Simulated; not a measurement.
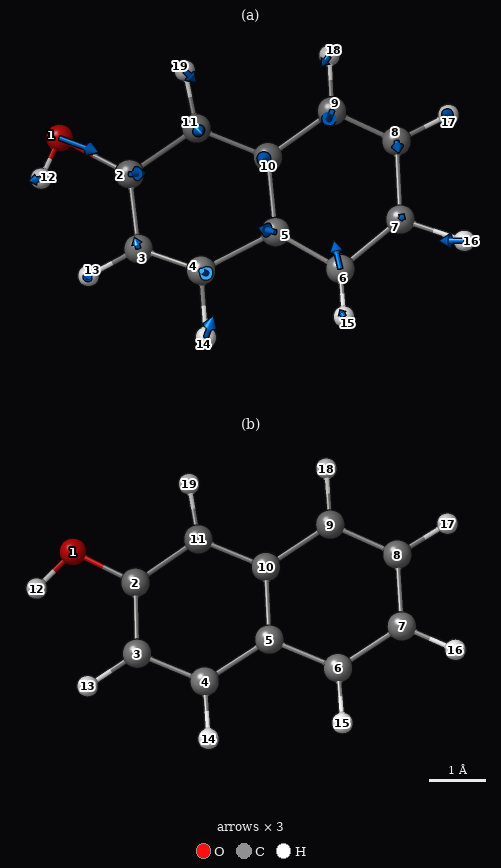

The structure of C10H8O (charge +1, multiplicity 2) before (top) and after (bottom) a relaxation, at one scale. The blue arrows give the displacements, magnified 3 times.

The picture is a ball-and-stick view, seen from a free direction.

The calculation used an electronic-structure code, UKS r2SCAN0/aug-cc-pVTZ.

The input:
```yaml
crystal:
  periodic: [false, false, false]
  atoms:
    - {symbol: O, position_ang: [3.637582, 0.279104, 1.020783]}
    - {symbol: C, position_ang: [2.267244, 0.364539, 0.308774]}
    - {symbol: C, position_ang: [2.020105, 0.336249, -1.085382]}
    - {symbol: C, position_ang: [0.815419, 0.378843, -1.510798]}
    - {symbol: C, position_ang: [-0.442529, 0.049419, -0.711623]}
    - {symbol: C, position_ang: [-1.636892, -0.180439, -1.347587]}
    - {symbol: C, position_ang: [-2.638723, -0.416016, -0.363819]}
    - {symbol: C, position_ang: [-2.462256, -0.474493, 1.120995]}
    - {symbol: C, position_ang: [-1.322882, -0.092814, 1.585372]}
    - {symbol: C, position_ang: [-0.127480, -0.288203, 0.790136]}
    - {symbol: C, position_ang: [1.172651, -0.032546, 1.265581]}
    - {symbol: H, position_ang: [3.891257, 0.457987, 0.212585]}
    - {symbol: H, position_ang: [2.859673, 0.581986, -1.650222]}
    - {symbol: H, position_ang: [0.713955, 0.134723, -2.698703]}
    - {symbol: H, position_ang: [-1.778586, -0.107859, -2.263477]}
    - {symbol: H, position_ang: [-3.838107, -0.496048, -0.749377]}
    - {symbol: H, position_ang: [-3.334535, -0.732046, 1.675724]}
    - {symbol: H, position_ang: [-1.139126, -0.359597, 2.704785]}
    - {symbol: H, position_ang: [1.428627, 0.080594, 2.320583]}
basis:
  gaussian: {orbitals: aug-cc-pVTZ}
total_charge: 1
magnetization: {spin_polarized: true, initial_magnetization: 1}
hamiltonian: {xc: {name: r2SCAN0}}
relax: {f_tol: 0.001, max_steps: 3}
output: {forces: true}
```

Run as
```bash
dft run in.yaml --threads 4 --pin off --events-out ev --progress --plain --max-ram 41984MiB --backend cuda --devices 0, --max-vram 37GiB
```

### Describe what moved and what it gained.

The relaxation stopped without meeting its thresholds, so the last structure isn't shown to be converged. The input was poor on purpose: steps. The energy falls by 6.142 eV in 2 geometry steps. Largest force component: 11 eV/Å at the start, 1.3 eV/Å at the end. O1 moves most after the best rigid fit: 0.30 Å. Largest moves by element: O 0.30 Å, C 0.22 Å, H 0.17 Å. Some distances before and after: O1–C2 1.547 → 1.311 Å, C5–C10 1.571 → 1.393 Å, C7–H16 1.262 → 1.087 Å, C6–H15 0.930 → 1.065 Å. Among the angles between lasting bonds that change: C2–O1–H12 79.5° → 104.4°, C5–C6–C7 108.7° → 121.5°, C2–C3–H13 112.9° → 121.5°. The run took about 50 s of wall time on a shared GPU.

Hardware used: one NVIDIA H100 GPU, with 4 threads of AMD EPYC 7R13. The host and GPU were shared with other jobs. The program was a development build.
